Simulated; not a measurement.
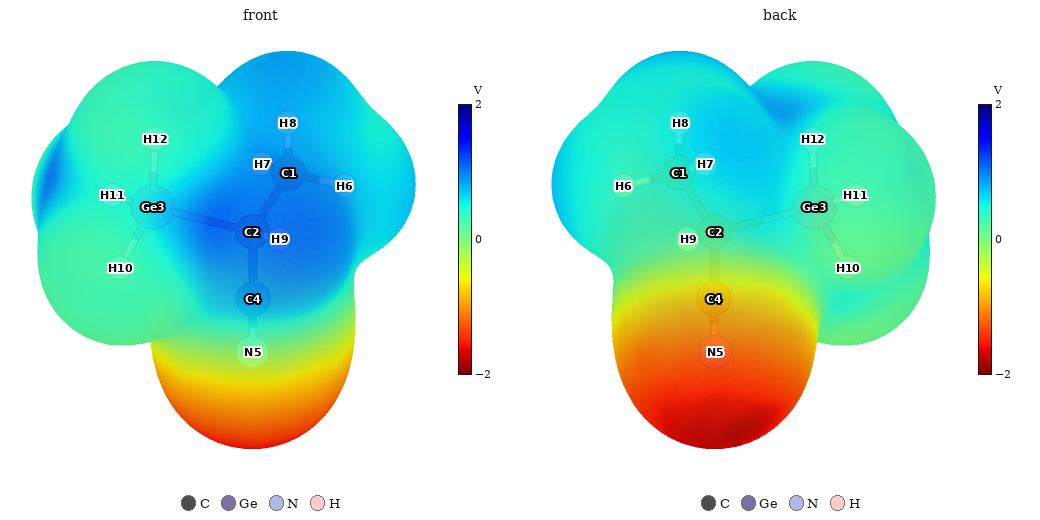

*C$_{3}$H$_{7}$GeN. The molecular electrostatic potential painted on the density surface at 0.001 e/bohr³, seen from the front and from behind; the colour scale runs from red (negative) to blue (positive).*

These are results of RKS PBE0-D4/def2-SVP, not measurements.

Input

```
crystal:
  periodic: [false, false, false]
  atoms:
    - { symbol: C, position_ang: [-1.1941, -0.4239, 0.6753] }
    - { symbol: C, position_ang: [-0.3478, 0.0796, -0.4808] }
    - { symbol: Ge, position_ang: [1.4729, -0.4243, -0.1455] }
    - { symbol: C, position_ang: [-0.3477, 1.5499, -0.6396] }
    - { symbol: "N", position_ang: [-0.4815, 2.6811, -0.777] }
    - { symbol: H, position_ang: [-2.2989, -0.0861, 0.4553] }
    - { symbol: H, position_ang: [-1.16, -1.4815, 0.7696] }
    - { symbol: H, position_ang: [-0.8899, 0.1036, 1.6162] }
    - { symbol: H, position_ang: [0.65215, 1.12309, -0.71851] }
    - { symbol: H, position_ang: [2.4011, 0.0414, -1.2861] }
    - { symbol: H, position_ang: [1.5871, -1.9661, 0.0318] }
    - { symbol: H, position_ang: [2.005, 0.2527, 1.1976] }
basis:
  gaussian: { orbitals: def2-SVP }
hamiltonian:
  xc: pbe0
  dispersion: d4
relax:
  f_tol: 0.02
  max_steps: 50
output:
  orbitals: {}
```

Command:

```sh
dft run input.yaml --threads 2 --pin off --max-ram 3072MiB --backend cpu --events-out ev --progress --plain --runs-dir out
```

The fields are those of the relaxed geometry.

**Describe the electrostatic potential map.**

The most negative region (about −1.8 V) lies over N5, the most positive (about +1.1 V) over Ge3 and H9. N5 is a likely acceptor of a hydrogen bond.

The PBE0-D4/def2-SVP relaxation behind this (12 atoms in its input) took 87 s of wall time on 2 threads of Arm Neoverse V1, with a peak memory of 0.32 GiB. The host was shared, and the program was a development build.
